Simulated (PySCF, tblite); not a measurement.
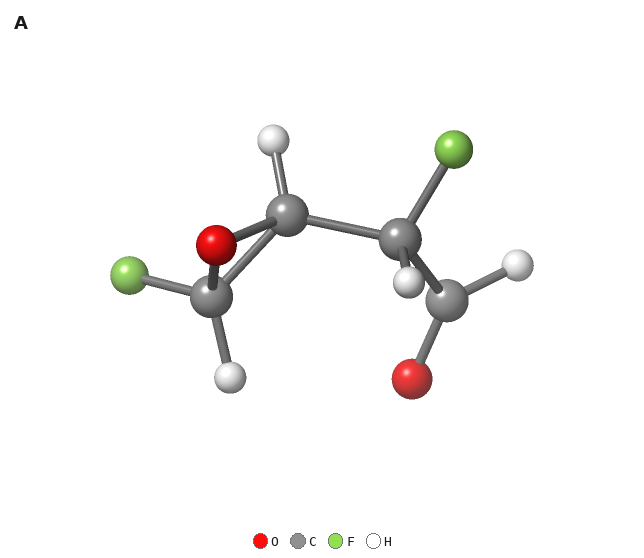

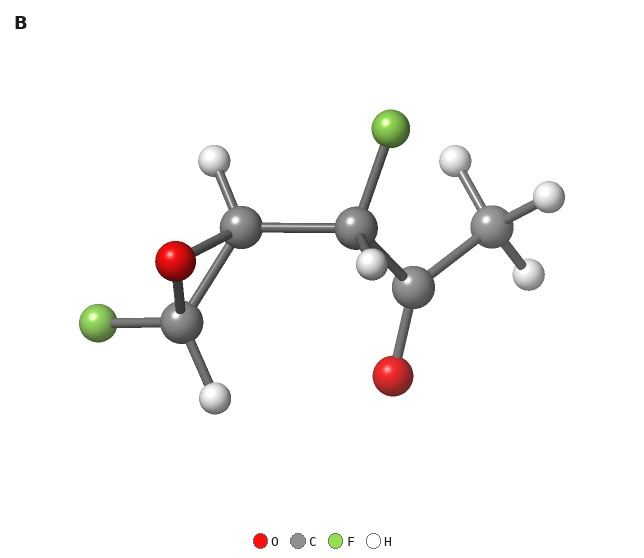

Two related species, optimised with GFN2-xTB; properties computed with PySCF 2.14.0. Both: charge 0, singlet.

### Identify both.

A is C4H4F2O2 (O=C[C@@H](F)[C@@H]1O[C@H]1F), B is C5H6F2O2 (CC(=O)[C@@H](F)[C@@H]1O[C@H]1F).

Compare them. With PBE0/def2-SVPD: dipole moment (D), HOMO–LUMO gap (eV), HOMO energy (Kohn–Sham orbital) (eV), lowest vertical singlet excitation (eV), mean static polarisability (bohr³).

```json
{"quantity": "dipole moment (D)", "A": "1.80", "B": "2.70"}
{"quantity": "HOMO–LUMO gap (eV)", "A": "6.52", "B": "6.69"}
{"quantity": "HOMO energy (Kohn–Sham orbital) (eV)", "A": "−8.40", "B": "−8.03"}
{"quantity": "lowest vertical singlet excitation (eV)", "A": "4.19", "B": "4.43"}
{"quantity": "mean static polarisability (bohr³)", "A": "52.7", "B": "64.5"}
```

Each is one conformer, and GFN2-xTB frequency runs at these geometries show minima.

Wall-clock times with 12 to 15 atoms in the input: TDDFT PBE0/def2-SVPD in PySCF (2 runs), 69 s to 1.7 min each. They ran on one thread of Arm Neoverse N1. The times give a sense of scale. The hosts were shared with other jobs.
